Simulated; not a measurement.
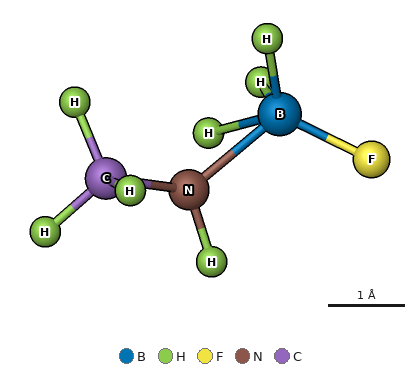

Figure 1. The structure as given in the input (ball-and-stick view, seen at a tilt). Bond lengths as drawn: B–F 1.35 Å, B–H 1.20 to 1.44 Å, B–N 1.56 Å, C–H 1.09 Å, C–N 1.45 Å and H–N 1.00 Å.

# Run report: CH7BFN, molecular dynamics (part 1 of 5)

CH7BFN, computed with RHF/def2-SVP.

It belongs to a series of runs on one base structure; here: dynamics from the highest image of the converged band.

The input:
```yaml
crystal:
  periodic: [false, false, false]
  atoms:
    - { symbol: B, position_ang: [0.12691, 0.323512, -0.04584] }
    - { symbol: H, position_ang: [-0.702757, -0.267953, 0.96083] }
    - { symbol: F, position_ang: [1.312015, -0.323026, 0.010155] }
    - { symbol: H, position_ang: [-0.533934, 0.255821, -1.047622] }
    - { symbol: "N", position_ang: [0.137464, 1.721833, 0.640809] }
    - { symbol: H, position_ang: [0.989292, 1.887598, 1.146609] }
    - { symbol: C, position_ang: [-0.389801, 2.893994, -0.02961] }
    - { symbol: H, position_ang: [-1.407326, 2.700002, -0.365514] }
    - { symbol: H, position_ang: [-0.421363, 3.744614, 0.651356] }
    - { symbol: H, position_ang: [0.20544, 3.169277, -0.90469] }
    - { symbol: H, position_ang: [-0.552343, 0.701125, 1.169916] }
basis:
  gaussian: { orbitals: def2-SVP }
hamiltonian:
  xc: hf
md:
  timestep: 0.5
  n_steps: 200
  ensemble: nve
  temperature: 100.0
  initial_velocities: maxwell_boltzmann
  seed: 4767
```

Hardware: 1 thread of Intel Xeon @ 2.60GHz (Ice Lake), 24 GiB of memory available, shared host.

Run as:
```bash
dft run input.yaml --threads 1 --pin off --max-ram 2048MiB --backend cpu --events-out ev --progress --plain --runs-dir out
```

The program's output:
```
Engine: dft, x86_64-unknown-linux-gnu
Functional definition: HF
  exchange = exact_x
  correlation = 0
1015 factors; integrals over basis functions are off by at most 4.3e-4 eV
mean field evaluation 1: about -5992.6557 eV, gradient 3.2e1 eV
mean field evaluation 2: about -5992.8169 eV, gradient 3.2e1 eV
mean field evaluation 4: about -5995.2547 eV, gradient 3.3e0 eV
mean field evaluation 8: about -5995.2917 eV, gradient 1.2e-1 eV
mean field -5995.29179015 eV, -220.3229095332 hartree, gradient 2.2e-5 eV, S^2 0.000000; 0 other end points of the search recorded, 0 dependent functions left out
the calculation of the forces begins
reference -5995.29179015 eV, -220.3229095332 hartree; 17, 17 occupied and 74, 74 virtual orbitals, 1015 factors
md step     0: t =     0.00 fs  T =   100.0 K  F+E_penalty+E_count = -5995.29179015 eV  E_kin = 0.116334 eV  conserved = -5995.17545615 eV  (35 SCF iters)
these checks for a lower state are left out or cut short: starts, cluster_reference, orbital_swaps, neighbouring_geometries, increment
1015 factors; integrals over basis functions are off by at most 4.2e-4 eV
mean field evaluation 16: about -5995.2875 eV, gradient 1.1e-3 eV
mean field -5995.28750409 eV, -220.3227520235 hartree, gradient 2.4e-5 eV, S^2 0.000000; 0 other end points of the search recorded, 0 dependent functions left out
the calculation of the forces begins
reference -5995.28750409 eV, -220.3227520235 hartree; 17, 17 occupied and 74, 74 virtual orbitals, 1015 factors
md step     1: t =     0.50 fs  T =    96.4 K  F+E_penalty+E_count = -5995.28750409 eV  E_kin = 0.112134 eV  conserved = -5995.17536966 eV  (36 SCF iters)
[... from here on the SCF iterations and repeated set-up lines of each step are left out, up to the last step ...]
md step     2: t =     1.00 fs  T =    86.6 K  F+E_penalty+E_count = -5995.27595751 eV  E_kin = 0.100784 eV  conserved = -5995.17517334 eV  (37 SCF iters)
md step     3: t =     1.50 fs  T =    73.3 K  F+E_penalty+E_count = -5995.26018988 eV  E_kin = 0.085255 eV  conserved = -5995.17493521 eV  (36 SCF iters)
md step     4: t =     2.00 fs  T =    59.5 K  F+E_penalty+E_count = -5995.24393581 eV  E_kin = 0.069214 eV  conserved = -5995.17472214 eV  (36 SCF iters)
md step     5: t =     2.50 fs  T =    48.1 K  F+E_penalty+E_count = -5995.23056141 eV  E_kin = 0.055977 eV  conserved = -5995.17458473 eV  (25 SCF iters)
md step     6: t =     3.00 fs  T =    41.0 K  F+E_penalty+E_count = -5995.22224613 eV  E_kin = 0.047695 eV  conserved = -5995.17455089 eV  (26 SCF iters)
md step     7: t =     3.50 fs  T =    38.6 K  F+E_penalty+E_count = -5995.21952891 eV  E_kin = 0.044905 eV  conserved = -5995.17462375 eV  (26 SCF iters)
md step     8: t =     4.00 fs  T =    40.0 K  F+E_penalty+E_count = -5995.22126272 eV  E_kin = 0.046482 eV  conserved = -5995.17478094 eV  (28 SCF iters)
md step     9: t =     4.50 fs  T =    43.0 K  F+E_penalty+E_count = -5995.22498891 eV  E_kin = 0.050014 eV  conserved = -5995.17497522 eV  (27 SCF iters)
md step    10: t =     5.00 fs  T =    45.2 K  F+E_penalty+E_count = -5995.22770897 eV  E_kin = 0.052569 eV  conserved = -5995.17513975 eV  (36 SCF iters)
md step    11: t =     5.50 fs  T =    44.5 K  F+E_penalty+E_count = -5995.22695174 eV  E_kin = 0.051749 eV  conserved = -5995.17520273 eV  (37 SCF iters)
md step    12: t =     6.00 fs  T =    40.2 K  F+E_penalty+E_count = -5995.22188501 eV  E_kin = 0.046771 eV  conserved = -5995.17511437 eV  (36 SCF iters)
md step    13: t =     6.50 fs  T =    33.7 K  F+E_penalty+E_count = -5995.21404660 eV  E_kin = 0.039167 eV  conserved = -5995.17487919 eV  (37 SCF iters)
md step    14: t =     7.00 fs  T =    28.1 K  F+E_penalty+E_count = -5995.20721494 eV  E_kin = 0.032642 eV  conserved = -5995.17457338 eV  (37 SCF iters)
md step    15: t =     7.50 fs  T =    27.4 K  F+E_penalty+E_count = -5995.20619387 eV  E_kin = 0.031871 eV  conserved = -5995.17432249 eV  (35 SCF iters)
md step    16: t =     8.00 fs  T =    34.9 K  F+E_penalty+E_count = -5995.21488547 eV  E_kin = 0.040649 eV  conserved = -5995.17423657 eV  (36 SCF iters)
md step    17: t =     8.50 fs  T =    51.8 K  F+E_penalty+E_count = -5995.23463416 eV  E_kin = 0.060294 eV  conserved = -5995.17433980 eV  (37 SCF iters)
md step    18: t =     9.00 fs  T =    76.8 K  F+E_penalty+E_count = -5995.26387703 eV  E_kin = 0.089328 eV  conserved = -5995.17454905 eV  (36 SCF iters)
md step    19: t =     9.50 fs  T =   107.2 K  F+E_penalty+E_count = -5995.29941244 eV  E_kin = 0.124693 eV  conserved = -5995.17471954 eV  (36 SCF iters)
md step    20: t =    10.00 fs  T =   140.9 K  F+E_penalty+E_count = -5995.33861643 eV  E_kin = 0.163894 eV  conserved = -5995.17472217 eV  (36 SCF iters)
md step    21: t =    10.50 fs  T =   177.9 K  F+E_penalty+E_count = -5995.38146526 eV  E_kin = 0.206966 eV  conserved = -5995.17449964 eV  (35 SCF iters)
md step    22: t =    11.00 fs  T =   221.3 K  F+E_penalty+E_count = -5995.43150100 eV  E_kin = 0.257417 eV  conserved = -5995.17408397 eV  (36 SCF iters)
md step    23: t =    11.50 fs  T =   276.7 K  F+E_penalty+E_count = -5995.49544590 eV  E_kin = 0.321852 eV  conserved = -5995.17359374 eV  (36 SCF iters)
md step    24: t =    12.00 fs  T =   350.9 K  F+E_penalty+E_count = -5995.58149556 eV  E_kin = 0.408257 eV  conserved = -5995.17323836 eV  (36 SCF iters)
md step    25: t =    12.50 fs  T =   449.5 K  F+E_penalty+E_count = -5995.69627706 eV  E_kin = 0.522952 eV  conserved = -5995.17332473 eV  (35 SCF iters)
md step    26: t =    13.00 fs  T =   572.7 K  F+E_penalty+E_count = -5995.84048826 eV  E_kin = 0.666292 eV  conserved = -5995.17419603 eV  (35 SCF iters)
md step    27: t =    13.50 fs  T =   712.0 K  F+E_penalty+E_count = -5996.00426544 eV  E_kin = 0.828295 eV  conserved = -5995.17597086 eV  (34 SCF iters)
md step    28: t =    14.00 fs  T =   849.4 K  F+E_penalty+E_count = -5996.16616135 eV  E_kin = 0.988133 eV  conserved = -5995.17802790 eV  (35 SCF iters)
md step    29: t =    14.50 fs  T =   966.1 K  F+E_penalty+E_count = -5996.30263530 eV  E_kin = 1.123894 eV  conserved = -5995.17874158 eV  (35 SCF iters)
md step    30: t =    15.00 fs  T =  1060.1 K  F+E_penalty+E_count = -5996.41004204 eV  E_kin = 1.233238 eV  conserved = -5995.17680416 eV  (35 SCF iters)
md step    31: t =    15.50 fs  T =  1156.2 K  F+E_penalty+E_count = -5996.51910137 eV  E_kin = 1.344996 eV  conserved = -5995.17410546 eV  (35 SCF iters)
md step    32: t =    16.00 fs  T =  1281.9 K  F+E_penalty+E_count = -5996.66631033 eV  E_kin = 1.491270 eV  conserved = -5995.17504031 eV  (35 SCF iters)
md step    33: t =    16.50 fs  T =  1424.9 K  F+E_penalty+E_count = -5996.83765524 eV  E_kin = 1.657682 eV  conserved = -5995.17997350 eV  (35 SCF iters)
md step    34: t =    17.00 fs  T =  1531.8 K  F+E_penalty+E_count = -5996.96611055 eV  E_kin = 1.782002 eV  conserved = -5995.18410830 eV  (34 SCF iters)
md step    35: t =    17.50 fs  T =  1556.1 K  F+E_penalty+E_count = -5996.99459069 eV  E_kin = 1.810256 eV  conserved = -5995.18433516 eV  (34 SCF iters)
md step    36: t =    18.00 fs  T =  1493.8 K  F+E_penalty+E_count = -5996.91947812 eV  E_kin = 1.737781 eV  conserved = -5995.18169695 eV  (35 SCF iters)
md step    37: t =    18.50 fs  T =  1375.7 K  F+E_penalty+E_count = -5996.77889117 eV  E_kin = 1.600423 eV  conserved = -5995.17846815 eV  (35 SCF iters)
md step    38: t =    19.00 fs  T =  1242.1 K  F+E_penalty+E_count = -5996.62102035 eV  E_kin = 1.444995 eV  conserved = -5995.17602491 eV  (35 SCF iters)
md step    39: t =    19.50 fs  T =  1124.9 K  F+E_penalty+E_count = -5996.48330691 eV  E_kin = 1.308616 eV  conserved = -5995.17469100 eV  (35 SCF iters)
md step    40: t =    20.00 fs  T =  1042.3 K  F+E_penalty+E_count = -5996.38673759 eV  E_kin = 1.212509 eV  conserved = -5995.17422864 eV  (35 SCF iters)
md step    41: t =    20.50 fs  T =  1001.1 K  F+E_penalty+E_count = -5996.33883619 eV  E_kin = 1.164573 eV  conserved = -5995.17426270 eV  (34 SCF iters)
md step    42: t =    21.00 fs  T =  1001.0 K  F+E_penalty+E_count = -5996.33906321 eV  E_kin = 1.164532 eV  conserved = -5995.17453120 eV  (35 SCF iters)
md step    43: t =    21.50 fs  T =  1038.2 K  F+E_penalty+E_count = -5996.38272976 eV  E_kin = 1.207733 eV  conserved = -5995.17499678 eV  (35 SCF iters)
md step    44: t =    22.00 fs  T =  1105.3 K  F+E_penalty+E_count = -5996.46166878 eV  E_kin = 1.285816 eV  conserved = -5995.17585254 eV  (35 SCF iters)
md step    45: t =    22.50 fs  T =  1189.8 K  F+E_penalty+E_count = -5996.56159260 eV  E_kin = 1.384153 eV  conserved = -5995.17743928 eV  (34 SCF iters)
md step    46: t =    23.00 fs  T =  1270.1 K  F+E_penalty+E_count = -5996.65759526 eV  E_kin = 1.477581 eV  conserved = -5995.18001460 eV  (35 SCF iters)
md step    47: t =    23.50 fs  T =  1313.9 K  F+E_penalty+E_count = -5996.71171687 eV  E_kin = 1.528517 eV  conserved = -5995.18319968 eV  (35 SCF iters)
md step    48: t =    24.00 fs  T =  1286.0 K  F+E_penalty+E_count = -5996.68113840 eV  E_kin = 1.496057 eV  conserved = -5995.18508117 eV  (34 SCF iters)
md step    49: t =    24.50 fs  T =  1174.6 K  F+E_penalty+E_count = -5996.54872626 eV  E_kin = 1.366483 eV  conserved = -5995.18224358 eV  (34 SCF iters)
md step    50: t =    25.00 fs  T =  1028.0 K  F+E_penalty+E_count = -5996.36974581 eV  E_kin = 1.195860 eV  conserved = -5995.17388574 eV  (34 SCF iters)
md step    51: t =    25.50 fs  T =   949.8 K  F+E_penalty+E_count = -5996.27252954 eV  E_kin = 1.104967 eV  conserved = -5995.16756266 eV  (34 SCF iters)
md step    52: t =    26.00 fs  T =  1010.8 K  F+E_penalty+E_count = -5996.34748928 eV  E_kin = 1.175877 eV  conserved = -5995.17161253 eV  (34 SCF iters)
md step    53: t =    26.50 fs  T =  1165.4 K  F+E_penalty+E_count = -5996.53679287 eV  E_kin = 1.355715 eV  conserved = -5995.18107810 eV  (34 SCF iters)
md step    54: t =    27.00 fs  T =  1300.6 K  F+E_penalty+E_count = -5996.69928307 eV  E_kin = 1.513078 eV  conserved = -5995.18620520 eV  (35 SCF iters)
md step    55: t =    27.50 fs  T =  1342.4 K  F+E_penalty+E_count = -5996.74704549 eV  E_kin = 1.561700 eV  conserved = -5995.18534581 eV  (35 SCF iters)
md step    56: t =    28.00 fs  T =  1287.8 K  F+E_penalty+E_count = -5996.68009765 eV  E_kin = 1.498205 eV  conserved = -5995.18189300 eV  (36 SCF iters)
md step    57: t =    28.50 fs  T =  1173.1 K  F+E_penalty+E_count = -5996.54326700 eV  E_kin = 1.364705 eV  conserved = -5995.17856221 eV  (36 SCF iters)
md step    58: t =    29.00 fs  T =  1038.9 K  F+E_penalty+E_count = -5996.38490782 eV  E_kin = 1.208640 eV  conserved = -5995.17626815 eV  (36 SCF iters)
md step    59: t =    29.50 fs  T =   915.8 K  F+E_penalty+E_count = -5996.24035914 eV  E_kin = 1.065431 eV  conserved = -5995.17492788 eV  (35 SCF iters)
md step    60: t =    30.00 fs  T =   822.6 K  F+E_penalty+E_count = -5996.13120402 eV  E_kin = 0.957019 eV  conserved = -5995.17418542 eV  (36 SCF iters)
md step    61: t =    30.50 fs  T =   770.0 K  F+E_penalty+E_count = -5996.06962110 eV  E_kin = 0.895822 eV  conserved = -5995.17379924 eV  (35 SCF iters)
md step    62: t =    31.00 fs  T =   763.1 K  F+E_penalty+E_count = -5996.06158870 eV  E_kin = 0.887768 eV  conserved = -5995.17382056 eV  (36 SCF iters)
md step    63: t =    31.50 fs  T =   800.7 K  F+E_penalty+E_count = -5996.10605458 eV  E_kin = 0.931449 eV  conserved = -5995.17460521 eV  (35 SCF iters)
md step    64: t =    32.00 fs  T =   871.0 K  F+E_penalty+E_count = -5996.18992096 eV  E_kin = 1.013283 eV  conserved = -5995.17663780 eV  (36 SCF iters)
md step    65: t =    32.50 fs  T =   947.0 K  F+E_penalty+E_count = -5996.28175334 eV  E_kin = 1.101657 eV  conserved = -5995.18009681 eV  (36 SCF iters)
md step    66: t =    33.00 fs  T =   986.0 K  F+E_penalty+E_count = -5996.33115767 eV  E_kin = 1.147107 eV  conserved = -5995.18405106 eV  (36 SCF iters)
md step    67: t =    33.50 fs  T =   945.7 K  F+E_penalty+E_count = -5996.28573007 eV  E_kin = 1.100155 eV  conserved = -5995.18557528 eV  (36 SCF iters)
md step    68: t =    34.00 fs  T =   820.6 K  F+E_penalty+E_count = -5996.13555398 eV  E_kin = 0.954602 eV  conserved = -5995.18095205 eV  (35 SCF iters)
md step    69: t =    34.50 fs  T =   678.2 K  F+E_penalty+E_count = -5995.96076940 eV  E_kin = 0.788937 eV  conserved = -5995.17183268 eV  (35 SCF iters)
md step    70: t =    35.00 fs  T =   626.0 K  F+E_penalty+E_count = -5995.89665082 eV  E_kin = 0.728300 eV  conserved = -5995.16835067 eV  (35 SCF iters)
md step    71: t =    35.50 fs  T =   702.4 K  F+E_penalty+E_count = -5995.99235449 eV  E_kin = 0.817147 eV  conserved = -5995.17520743 eV  (35 SCF iters)
md step    72: t =    36.00 fs  T =   830.0 K  F+E_penalty+E_count = -5996.14901193 eV  E_kin = 0.965565 eV  conserved = -5995.18344741 eV  (36 SCF iters)
md step    73: t =    36.50 fs  T =   904.7 K  F+E_penalty+E_count = -5996.23813359 eV  E_kin = 1.052500 eV  conserved = -5995.18563362 eV  (36 SCF iters)
md step    74: t =    37.00 fs  T =   885.0 K  F+E_penalty+E_count = -5996.21246938 eV  E_kin = 1.029511 eV  conserved = -5995.18295883 eV  (36 SCF iters)
md step    75: t =    37.50 fs  T =   792.2 K  F+E_penalty+E_count = -5996.10053942 eV  E_kin = 0.921549 eV  conserved = -5995.17899022 eV  (37 SCF iters)
md step    76: t =    38.00 fs  T =   671.8 K  F+E_penalty+E_count = -5995.95722352 eV  E_kin = 0.781538 eV  conserved = -5995.17568565 eV  (36 SCF iters)
md step    77: t =    38.50 fs  T =   565.9 K  F+E_penalty+E_count = -5995.83186790 eV  E_kin = 0.658329 eV  conserved = -5995.17353930 eV  (36 SCF iters)
md step    78: t =    39.00 fs  T =   503.2 K  F+E_penalty+E_count = -5995.75790611 eV  E_kin = 0.585412 eV  conserved = -5995.17249384 eV  (37 SCF iters)
md step    79: t =    39.50 fs  T =   498.3 K  F+E_penalty+E_count = -5995.75206185 eV  E_kin = 0.579648 eV  conserved = -5995.17241344 eV  (37 SCF iters)
md step    80: t =    40.00 fs  T =   552.3 K  F+E_penalty+E_count = -5995.81573191 eV  E_kin = 0.642512 eV  conserved = -5995.17321979 eV  (37 SCF iters)
md step    81: t =    40.50 fs  T =   654.3 K  F+E_penalty+E_count = -5995.93606369 eV  E_kin = 0.761150 eV  conserved = -5995.17491357 eV  (35 SCF iters)
md step    82: t =    41.00 fs  T =   781.1 K  F+E_penalty+E_count = -5996.08627340 eV  E_kin = 0.908743 eV  conserved = -5995.17753063 eV  (36 SCF iters)
md step    83: t =    41.50 fs  T =   898.4 K  F+E_penalty+E_count = -5996.22605577 eV  E_kin = 1.045147 eV  conserved = -5995.18090917 eV  (36 SCF iters)
md step    84: t =    42.00 fs  T =   964.3 K  F+E_penalty+E_count = -5996.30589457 eV  E_kin = 1.121804 eV  conserved = -5995.18409073 eV  (36 SCF iters)
md step    85: t =    42.50 fs  T =   944.9 K  F+E_penalty+E_count = -5996.28390005 eV  E_kin = 1.099258 eV  conserved = -5995.18464171 eV  (35 SCF iters)
md step    86: t =    43.00 fs  T =   844.5 K  F+E_penalty+E_count = -5996.16227842 eV  E_kin = 0.982468 eV  conserved = -5995.17981071 eV  (35 SCF iters)
md step    87: t =    43.50 fs  T =   730.4 K  F+E_penalty+E_count = -5996.02123711 eV  E_kin = 0.849653 eV  conserved = -5995.17158411 eV  (36 SCF iters)
md step    88: t =    44.00 fs  T =   698.9 K  F+E_penalty+E_count = -5995.98165883 eV  E_kin = 0.813056 eV  conserved = -5995.16860312 eV  (36 SCF iters)
md step    89: t =    44.50 fs  T =   783.2 K  F+E_penalty+E_count = -5996.08572500 eV  E_kin = 0.911171 eV  conserved = -5995.17455440 eV  (35 SCF iters)
md step    90: t =    45.00 fs  T =   917.3 K  F+E_penalty+E_count = -5996.24896444 eV  E_kin = 1.067079 eV  conserved = -5995.18188584 eV  (36 SCF iters)
md step    91: t =    45.50 fs  T =  1010.5 K  F+E_penalty+E_count = -5996.35980861 eV  E_kin = 1.175586 eV  conserved = -5995.18422227 eV  (35 SCF iters)
md step    92: t =    46.00 fs  T =  1023.5 K  F+E_penalty+E_count = -5996.37306818 eV  E_kin = 1.190685 eV  conserved = -5995.18238359 eV  (36 SCF iters)
md step    93: t =    46.50 fs  T =   969.7 K  F+E_penalty+E_count = -5996.30742186 eV  E_kin = 1.128090 eV  conserved = -5995.17933197 eV  (36 SCF iters)
md step    94: t =    47.00 fs  T =   883.9 K  F+E_penalty+E_count = -5996.20499796 eV  E_kin = 1.028292 eV  conserved = -5995.17670587 eV  (36 SCF iters)
md step    95: t =    47.50 fs  T =   799.7 K  F+E_penalty+E_count = -5996.10519969 eV  E_kin = 0.930327 eV  conserved = -5995.17487305 eV  (36 SCF iters)
md step    96: t =    48.00 fs  T =   742.0 K  F+E_penalty+E_count = -5996.03688502 eV  E_kin = 0.863140 eV  conserved = -5995.17374467 eV  (36 SCF iters)
md step    97: t =    48.50 fs  T =   726.4 K  F+E_penalty+E_count = -5996.01827865 eV  E_kin = 0.845037 eV  conserved = -5995.17324193 eV  (36 SCF iters)
md step    98: t =    49.00 fs  T =   759.9 K  F+E_penalty+E_count = -5996.05749293 eV  E_kin = 0.884058 eV  conserved = -5995.17343453 eV  (36 SCF iters)
md step    99: t =    49.50 fs  T =   839.6 K  F+E_penalty+E_count = -5996.15128349 eV  E_kin = 0.976760 eV  conserved = -5995.17452346 eV  (36 SCF iters)
md step   100: t =    50.00 fs  T =   950.3 K  F+E_penalty+E_count = -5996.28222403 eV  E_kin = 1.105485 eV  conserved = -5995.17673926 eV  (35 SCF iters)
md step   101: t =    50.50 fs  T =  1062.4 K  F+E_penalty+E_count = -5996.41604568 eV  E_kin = 1.235955 eV  conserved = -5995.18009059 eV  (36 SCF iters)
md step   102: t =    51.00 fs  T =  1134.2 K  F+E_penalty+E_count = -5996.50331440 eV  E_kin = 1.319515 eV  conserved = -5995.18379898 eV  (36 SCF iters)
md step   103: t =    51.50 fs  T =  1124.7 K  F+E_penalty+E_count = -5996.49390204 eV  E_kin = 1.308363 eV  conserved = -5995.18553893 eV  (36 SCF iters)
md step   104: t =    52.00 fs  T =  1023.9 K  F+E_penalty+E_count = -5996.37318079 eV  E_kin = 1.191117 eV  conserved = -5995.18206419 eV  (36 SCF iters)
md step   105: t =    52.50 fs  T =   886.2 K  F+E_penalty+E_count = -5996.20485289 eV  E_kin = 1.030973 eV  conserved = -5995.17388030 eV  (36 SCF iters)
md step   106: t =    53.00 fs  T =   811.5 K  F+E_penalty+E_count = -5996.11317211 eV  E_kin = 0.944022 eV  conserved = -5995.16914991 eV  (36 SCF iters)
md step   107: t =    53.50 fs  T =   852.7 K  F+E_penalty+E_count = -5996.16587310 eV  E_kin = 0.991995 eV  conserved = -5995.17387784 eV  (36 SCF iters)
md step   108: t =    54.00 fs  T =   956.8 K  F+E_penalty+E_count = -5996.29483234 eV  E_kin = 1.113085 eV  conserved = -5995.18174741 eV  (36 SCF iters)
md step   109: t =    54.50 fs  T =  1027.1 K  F+E_penalty+E_count = -5996.37980289 eV  E_kin = 1.194907 eV  conserved = -5995.18489542 eV  (35 SCF iters)
md step   110: t =    55.00 fs  T =  1013.1 K  F+E_penalty+E_count = -5996.36169490 eV  E_kin = 1.178577 eV  conserved = -5995.18311741 eV  (36 SCF iters)
md step   111: t =    55.50 fs  T =   925.1 K  F+E_penalty+E_count = -5996.25578570 eV  E_kin = 1.076158 eV  conserved = -5995.17962784 eV  (35 SCF iters)
md step   112: t =    56.00 fs  T =   801.5 K  F+E_penalty+E_count = -5996.10895519 eV  E_kin = 0.932377 eV  conserved = -5995.17657801 eV  (35 SCF iters)
md step   113: t =    56.50 fs  T =   680.3 K  F+E_penalty+E_count = -5995.96605868 eV  E_kin = 0.791468 eV  conserved = -5995.17459096 eV  (35 SCF iters)
md step   114: t =    57.00 fs  T =   588.3 K  F+E_penalty+E_count = -5995.85795948 eV  E_kin = 0.684402 eV  conserved = -5995.17355785 eV  (36 SCF iters)
```

The run behind this (11 atoms in its input) took 4.6 min on one thread of Intel Xeon at 2.6 GHz (Ice Lake). The machine was shared with other jobs. The program was a development build.
